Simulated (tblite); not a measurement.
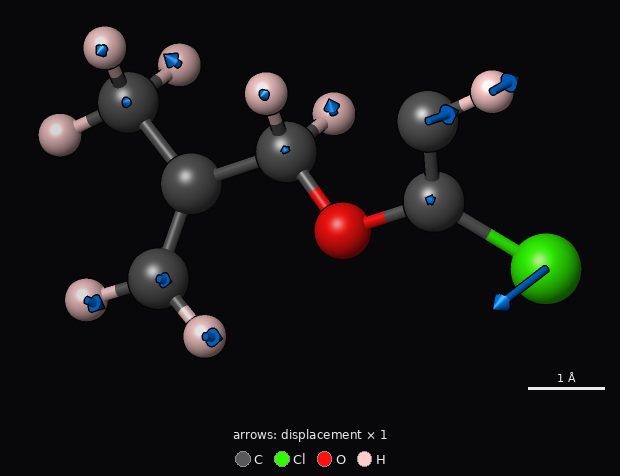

A relaxation of C$_{6}$H$_{8}$ClO (multiplicity 2). The starting structure is drawn; blue arrows show the displacements, at their true length. The two geometries are superimposed by the best rigid fit.

A ball-and-stick model, seen at a tilt.

Computed with GFN2-xTB geometry optimisation, gas phase (tblite). 

Q: Describe the change and its energy.

A: The largest move after the best rigid fit is that of the Cl atom, 1.22 Å. By element the largest moves are Cl 1.22 Å, C 0.62 Å, H 0.60 Å, O 0.08 Å. Near-neighbour distances that change, for instance: C–O 1.403 → 1.331 Å, C–Cl 1.745 → 1.813 Å, C–C 1.330 → 1.284 Å, C–C 1.473 → 1.505 Å. Among the angles between lasting bonds that change: C–C–H 122.3° → 141.5°, C–C–O 115.4° → 132.9°, Cl–C–O 121.4° → 108.0°. Among other motions, groups turn about C–O by about 45°. Over 126 geometry steps the energy falls by 15.4 kcal/mol. Cost: 0.91 s on 1 thread of Arm Neoverse V1 (shared host).
